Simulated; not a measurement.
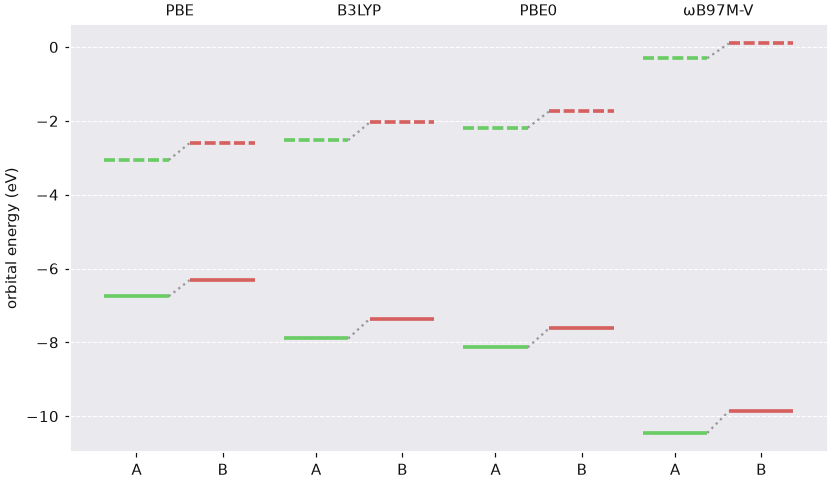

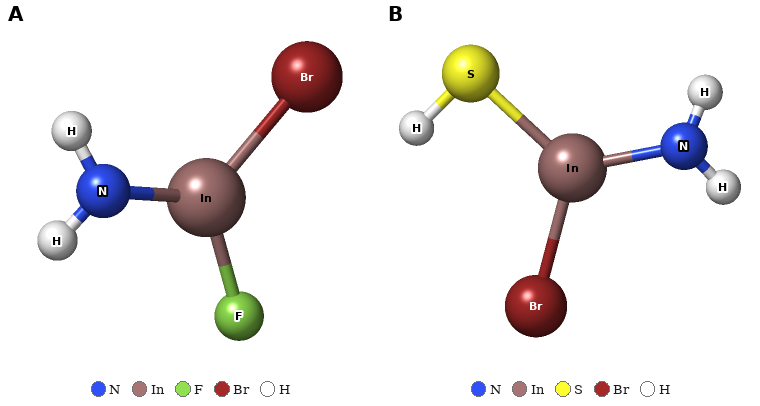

One change: A, InNH₂BrF (SMILES [NH2][In]([F])[Br]), becomes B, InNH₃SBr (SMILES [NH2][In]([SH])[Br]). F on In is replaced by SH. HOMO (solid) and LUMO (dashed) computed in def2-TZVPP at PBE0-D4/def2-TZVP geometries, both minima by their frequencies, gas phase. Empty levels above zero depend strongly on the basis.

**What does the change do to HOMO and LUMO?**

PBE: the HOMO rises by 0.45 eV, the LUMO rises by 0.47 eV, and the separation goes from 3.69 to 3.71 eV. B3LYP: the HOMO rises by 0.53 eV, the LUMO rises by 0.48 eV, and the separation goes from 5.37 to 5.32 eV. PBE0: the HOMO rises by 0.52 eV, the LUMO rises by 0.45 eV, and the separation goes from 5.95 to 5.88 eV. ωB97M-V: the HOMO rises by 0.59 eV, the LUMO rises by 0.40 eV, and the separation goes from 10.15 to 9.96 eV.

**Do the functionals agree on the effect?**

They agree on the direction for both levels; the HOMO shift lies between 0.45 and 0.59 eV and the LUMO shift between 0.40 and 0.48 eV, while the separations themselves differ by up to 6.5 eV between functionals.

Caveats: core potentials past krypton; spin-orbit coupling is left out, and with In it can shift these values.
